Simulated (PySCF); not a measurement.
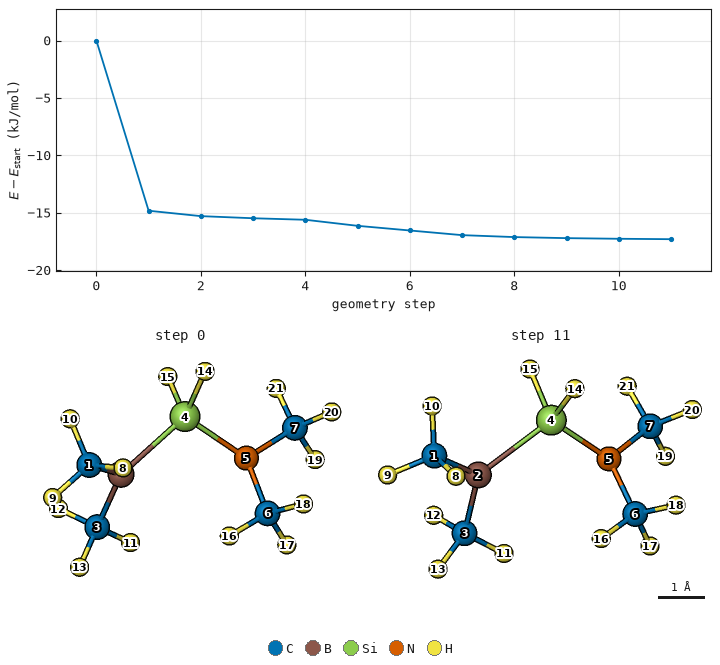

First and last geometry of a relaxation of C4H14BNSi, with the history of the run. Style: ball-and-stick. Shown at a tilt.

The start comes from GFN2-xTB.

The calculation used PySCF, PBE0-D3(BJ)/def2-SVP geometry optimisation, gas phase. 

Q: Read the history and describe the run.

A: It converged. The largest move after the best rigid fit is that of H9, 0.85 Å. By element the largest moves are H 0.85 Å, C 0.41 Å, Si 0.29 Å, B 0.11 Å, N 0.06 Å. Among the contacts that change: B2–Si4 1.966 → 2.032 Å, Si4–H15 1.479 → 1.503 Å, Si4–H14 1.491 → 1.514 Å, C1–H8 1.091 → 1.110 Å. Bond angles that change, for instance: B2–C1–H8 110.7° → 103.7°, B2–Si4–H15 115.3° → 108.7°, B2–C1–H10 110.2° → 115.4°. Among other motions, groups turn about B2–Si4 by about 25°, C1–B2 by about 25°. After 11 geometry steps the energy has fallen by 17.3 kJ/mol.

Run time: the PBE0-D3(BJ)/def2-SVP geometry optimisation behind this (21 atoms in its input) took 2.2 min of wall time on one thread of Arm Neoverse V2, with a peak memory of 0.7 GiB. The host was shared, so the time is rough.
